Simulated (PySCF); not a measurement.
**C2H7FOSi3 (SMILES C=C(F)[SiH]1[SiH2]O[SiH2]1): density, localisation and related maps**

Input file:

```
{"job": {"kind": "nmr", "xc": "PBE0", "basis": "pcSseg-1"}, "charge": 0, "multiplicity": 1}
C      2.930099     0.275476    -0.330930
C      1.731946     0.117384     0.205014
F      1.646431    -0.041115     1.556743
Si     0.042562     0.075990    -0.650735
Si    -1.511777    -1.550834     0.040853
O     -2.441861    -0.255892     0.512059
Si    -1.738777     1.242108     0.352145
H      3.024651     0.402221    -1.392278
H      3.833105     0.283213     0.256762
H      0.376589     0.262273    -2.077350
H     -1.295334    -2.370072     1.230179
H     -2.306568    -2.273326    -0.949808
H     -2.656119     2.027302    -0.470422
H     -1.635625     1.804798     1.695601
```

Run with:

```sh
OMP_NUM_THREADS=1 python probes_run.py task.json out
```

Geometry: GFN2-xTB.

Theory: PBE0/pcSseg-1, SCF density, gas phase, non-relativistic (PySCF).

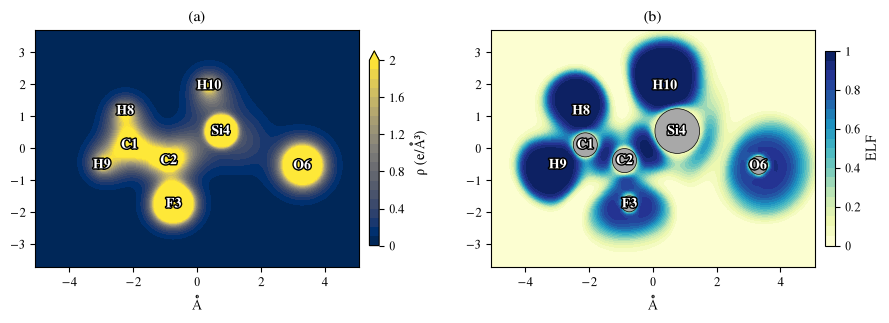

Figure 1. (a) electron density; (b) ELF on the plane of atoms C2, C1 and H8. Grey discs cover the atomic cores in the ELF map.

Interpret the plot.

Answer. The plane passes through C, F, Si, O and H nuclei. C–C (1.32 Å): the density is about 2.4 e/Å³ at the midpoint; the ELF peaks at about 0.95 between the atoms (a short, multiple covalent bond). C–F (1.36 Å): the density is about 2.1 e/Å³ at the midpoint, with its minimum of 1.7 e/Å³ about 0.5 Å from C; the ELF peaks at about 0.85 between the atoms; a shared but strongly polarised pair. C–Si (1.89 Å): the density is about 0.93 e/Å³ at the midpoint; the ELF peaks at about 1 between the atoms (a covalent bond). C–H (1.07 Å): ρ is about 2 e/Å³ halfway; the ELF climbs to about 1 towards the hydrogen, as it does in any bond to H; an ordinary covalent bond to hydrogen. Si–H (1.48 Å): the density is about 0.78 e/Å³ at the midpoint; the ELF climbs to about 1 towards the hydrogen. The ELF also peaks beside F3 and O6, away from the bonds: lone-pair regions.

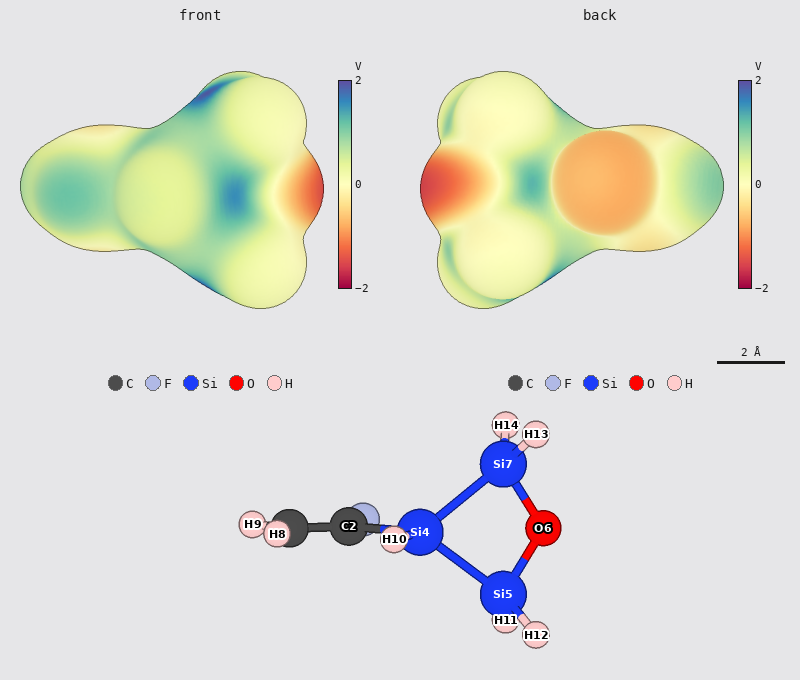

Figure 2. The molecular electrostatic potential painted on the density surface at 0.002 e/bohr³, seen from the front and from behind; red is negative and blue positive. The bare structure is drawn below in the same view.

Describe the electrostatic potential map.

Answer. The most negative region (about −1.5 V, or −35 kcal/mol for a unit charge) lies over O6, the most positive (about +1.8 V, or +42 kcal/mol for a unit charge) over Si5 and Si7. O6 is a likely acceptor of a hydrogen bond.

How polar is the molecule by this calculation?

Answer. Its dipole moment is 2.36 D.

Time and hardware: the PBE0/pcSseg-1 NMR shielding run behind this (14 atoms in its input) took 37 s of wall time on one thread of Arm Neoverse V1, with a peak memory of 0.73 GiB. The host was shared with other jobs, which can slow a run.
